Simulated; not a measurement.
# honeycomb AsN bilayer, AB: dipole of the cell against applied field, fitted and tested on a withheld row

System: honeycomb AsN bilayer, AB, 2 N and 2 As in the cell. Cell as run: a = 2.912, b = 2.912, c = 23.084 Å, angles 90.0, 90.0, 120.0°, 4 atoms. From the study “Honeycomb AsN bilayer (AB) in a perpendicular field”.

Method: plane-wave DFT, LDA, built-in PAW; response to a field along the normal, atoms held. Semilocal functionals give gaps that are too small, and excitons are not included. The field series itself is without spin-orbit coupling.

Computed values, one withheld:

| applied field (V/Å) | dipole of the cell (e·Å) |
| --- | --- |
| -0.25 | 0.0624 |
| -0.03 | 0.1254 |
| 0 | 0.1338 |
| 0.03 | 0.1422 |
| 0.15 | ? |
| 0.25 | 0.2028 |

Q: Fit the rows given and predict the dipole of the cell at applied field = 0.15 V/Å.

**Law.** In a weak field the induced dipole is proportional to the field, so the points should lie on a straight line whose intercept is the permanent dipole. In symbols, p = c0 + c1 F, with dipole of the cell in e·Å.

**Fit.** Least squares on 5 rows: the means are 0 for F and 0.13332 for the value; the sums about the means are Sxx = 0.1268 and Sxy = 0.035604. So c1 = Sxy/Sxx = 0.280789 and c0 = 0.13332 − c1 × 0 = 0.13332.

| applied field (V/Å) | computed | fit | computed − fit |
| --- | --- | --- | --- |
| -0.25 | 0.0624 | 0.06312 | -0.00072 |
| -0.03 | 0.1254 | 0.12490 | 0.00050 |
| 0 | 0.1338 | 0.13332 | 0.00048 |
| 0.03 | 0.1422 | 0.14174 | 0.00046 |
| 0.25 | 0.2028 | 0.20352 | -0.00072 |

The slope, 0.281 e Å²/V, is the response of the cell; times 14.40 eV Å it is a polarisability volume α of 4.04 Å³. Over the cell's area of 7.346 Å², 4πα/A = 6.92 Å, which in a slab model is d (1 − 1/ε).

**Prediction.** At applied field = 0.15 V/Å the law predicts 0.17544 e·Å. The computed value is 0.1755 e·Å, within one unit of its last digit of the prediction. The row lies between fitted rows, so this is an interpolation. The miss is of the size of the rounding of the printed values.

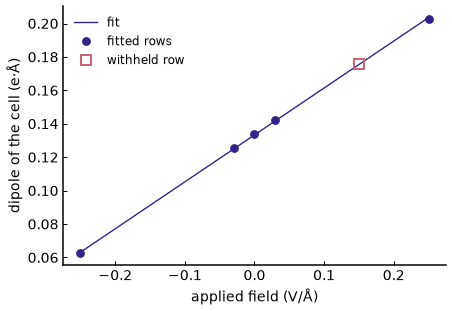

The rows, the fitted law and the withheld row.

Measured cost of this study's runs, whether or not they are used above (LDA, AsN, 4 atoms, k-mesh 18×18×1, cutoff 420 eV), all on 2 threads of Arm Neoverse N1, shared host:

| run | runs | wall time |
| --- | --- | --- |
| SCF, bands and DOS | 2 | 62 to 84 s each |
| SCF and bands | 4 | 39 to 54 s each |

[Hosts, paths, dates, database ids (printed as entryN), source tags and the programs' standing remarks are cut or masked in the printed files.]

[Maps of the electrostatic potential energy from the program leave out the sawtooth potential of an applied field or a dipole correction, so their vacuum need not be flat; planar profiles and work functions include it.]
